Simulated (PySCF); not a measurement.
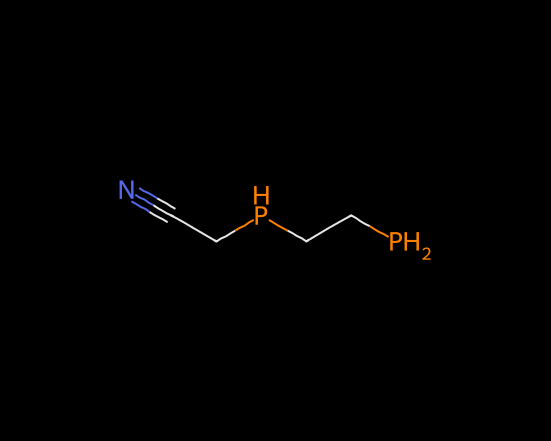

Skeletal drawing of a molecule.

**Write the SMILES.**

N#CCPCCP

**What is the molecular formula?**

C4H9NP2.

**An optimisation with GFN2-xTB gave a structure of which point group?**

C1. Other conformers may differ.

More results for the same structure follow; atom numbers are the same in all pictures, views and colours differ. The computed structure is the end point of a GFN2-xTB optimisation. No frequency run is at hand to confirm it as a minimum.

### Shape

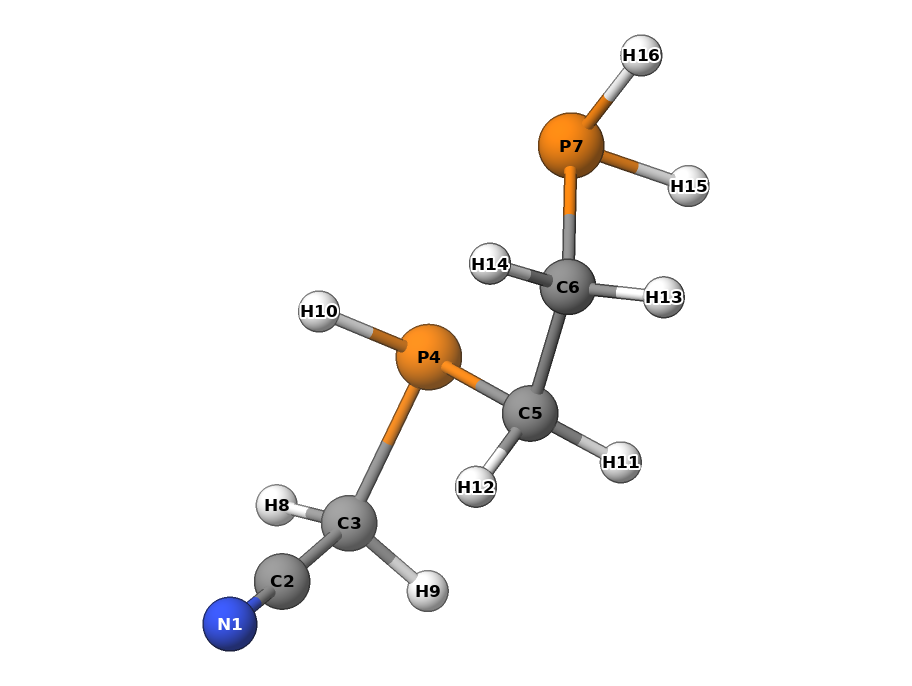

Atoms carry their numbers in the input. No frequency run is at hand to confirm it as a minimum.

Which atoms are bonded, and how long are the bonds?

```
  bond  length (Å)   order
 N1–C2       1.145  triple
 C2–C3       1.430  single
 C3–P4       1.887  single
 C3–H8       1.094  single
 C3–H9       1.094  single
 P4–C5       1.854  single
P4–H10       1.401  single
 C5–C6       1.526  single
C5–H11       1.096  single
C5–H12       1.093  single
 C6–P7       1.856  single
C6–H13       1.092  single
C6–H14       1.095  single
P7–H15       1.395  single
P7–H16       1.400  single
```

### Dipole moment

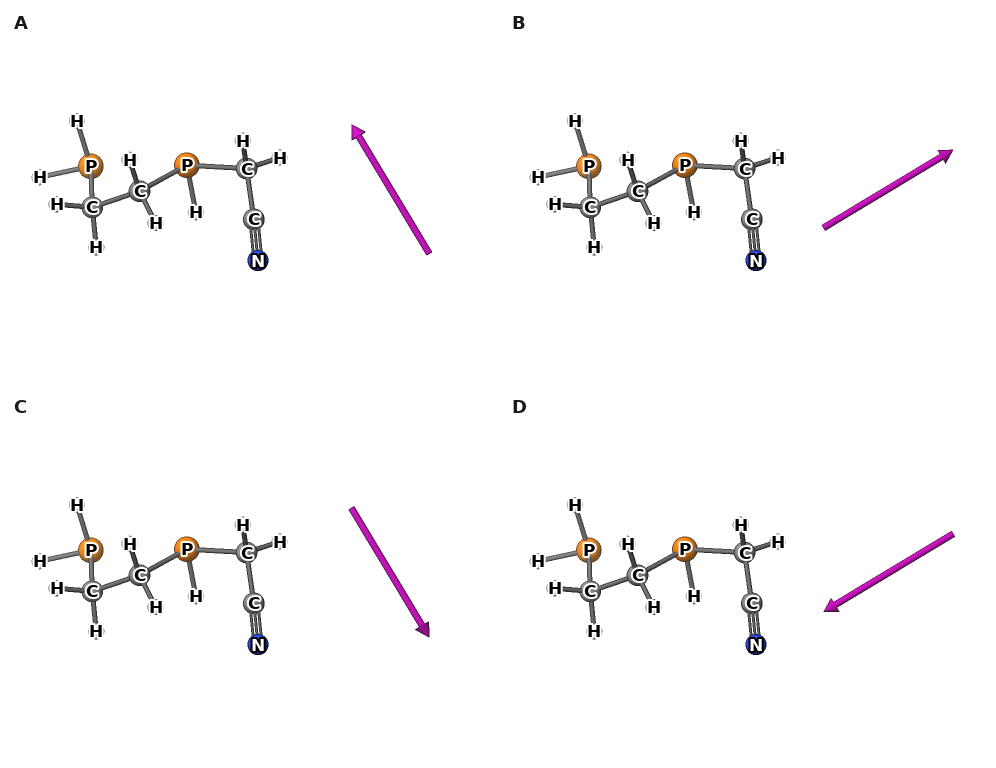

The same molecule four times, each with an arrow. No frequency run is at hand to confirm it as a minimum. Level of theory: B3LYP/def2-SVPD, gas phase (PySCF 2.14.0).

**Which arrow points along the dipole moment, from the negative to the positive end?**

A. The dipole moment is 3.11 D.

### Polarisability

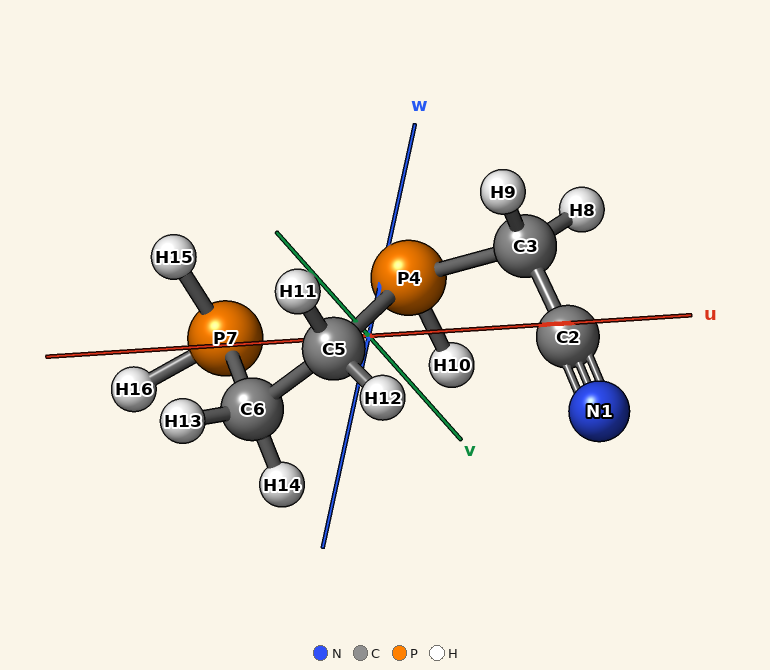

The lines u, v and w are the principal axes of the static dipole polarisability. No frequency run is at hand to confirm it as a minimum. Method: B3LYP/def2-SVPD (PySCF 2.14.0).

**Along which axis is the molecule most polarisable, and along which least?**

Most along u (close to the long direction N1···P7), least along v.

**Give the three principal values.**

u 141.2, v 82.7, w 97.6 bohr³; mean 107.2, anisotropy 52.6 bohr³.

### Excitation

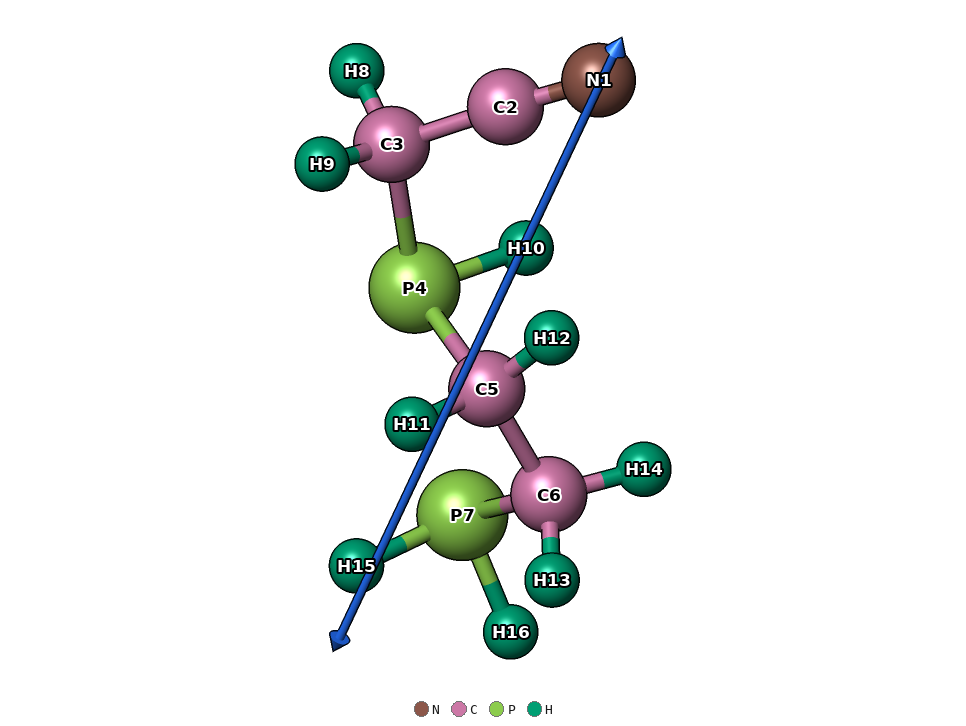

The double arrow shows the direction of the transition dipole to excited singlet state 3 (its length means nothing). No frequency run is at hand to confirm it as a minimum. Properties computed with TDDFT B3LYP/def2-SVPD, vertical, gas phase, core orbitals frozen in the response (PySCF 2.14.0).

**How is the transition polarised?**

Close to the long direction N1···P7.

**Where does the transition lie, and how strong is it?**

5.96 eV (208 nm), oscillator strength 0.058, mainly HOMO → LUMO+2 (weight 0.73); transition dipole 1.61 D.

The geometry is semi-empirical. Around P such bond lengths and angles can be off by a tenth of an ångström or more and by several degrees, and values that hang on the shape move with them.

The TDDFT B3LYP/def2-SVPD run behind this (16 atoms in its input) took 40 s of wall time on one thread of Arm Neoverse V1, with a peak memory of 0.88 GiB. The host was shared with other jobs, which can slow a run.
